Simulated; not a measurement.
# GeBr₂: infrared and Raman lines

GeBr₂, trigonal, space group P3̄m1 (No. 164); a = 3.974 Å and c = 6.511 Å. The modes were computed with PBEsol by linear response (a plane-wave cutoff of 420 eV and 9 × 9 × 4 k-points), at the computed lattice constants. Each line is drawn with a width of 4 cm⁻¹, chosen for the plot; the lines are those of transverse modes, and the longitudinal ones of polar modes lie higher.

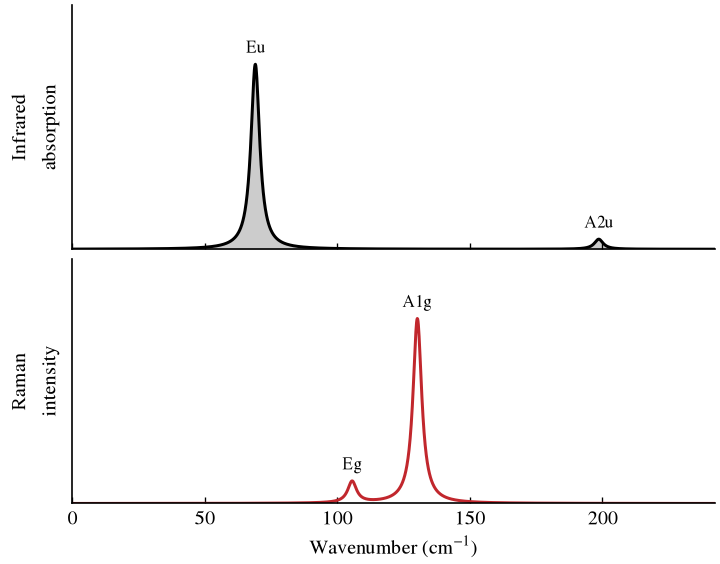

The primitive cell has three atoms, so there are 6 optical modes at the zone centre; they fall on four frequencies. In the infrared spectrum the Eu mode at 69.1 cm⁻¹ stands out. In the Raman spectrum the A1g mode at 130.2 cm⁻¹ stands out. The crystal has a centre of inversion, so no mode shows in both spectra. Away from the zone centre this structure has imaginary frequencies with PBEsol, so it isn't stable at this level.

This is a hypothetical crystal: its structure was drawn up for calculations, not measured. Its layers are held together partly by dispersion forces, which PBEsol leaves out, so spacings and soft modes between them are uncertain.

Run time: 8.2 min on 4 threads of Arm Neoverse V1, shared host (DFPT phonons and Raman tensors, PBEsol, GeBr2, 3 atoms, k-mesh 9×9×4, cutoff 420 eV).
